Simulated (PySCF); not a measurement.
# C6H4INO2: the cost of one run

Computed with PySCF 2.14.0 and routines of our own; the level stands in each step. Atoms count from 0.

### 1 The system as given

14 atoms, charge 0, multiplicity 1; geometry from: GFN2-xTB.

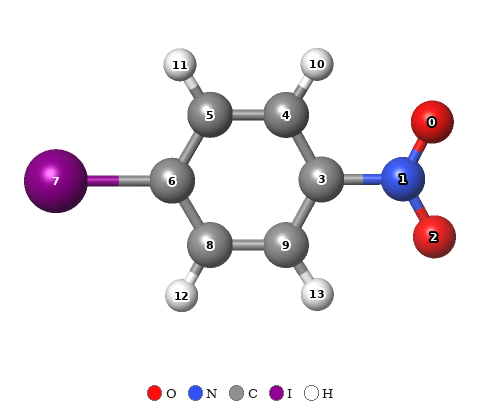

The starting geometry (oxygen red, nitrogen blue, carbon grey, iodine purple, hydrogen white).

### 2 Geometry optimisation at PBE0-D3(BJ)/def2-SVP

Job settings and geometry (Å):

```
{"job": {"xc": "PBE0", "basis": "def2-SVP", "d3": "d3bj", "grid": 1, "maxiter": 30, "shake": 0.01, "kind": "geom"}, "charge": 0, "multiplicity": 1}
O     -2.949950     0.945820     0.152830
N     -2.382410    -0.086540     0.075150
O     -2.920300    -1.176350     0.035560
C     -0.901080    -0.030050     0.024740
C     -0.295070     1.192950     0.056100
C      1.082960     1.251120     0.018330
C      1.815060     0.060230    -0.061490
I      3.927100     0.141170    -0.136830
C      1.164470    -1.163360    -0.079290
C     -0.215580    -1.219650    -0.044400
H     -0.888690     2.099590     0.141330
H      1.603350     2.196890     0.056130
H      1.709940    -2.071040    -0.170500
H     -0.756940    -2.155840    -0.075420
```

Started as:

```
$ OMP_NUM_THREADS=1 python heavy_run.py task.json out
```

One launch serves the whole session: the jobs run in the order shown.

Q: Estimate the wall time and peak memory of this first job on 1 thread of Intel Xeon Platinum 8375C at 2.90GHz, shared host.

About 2.3 min, with a peak of 0.75 GiB.
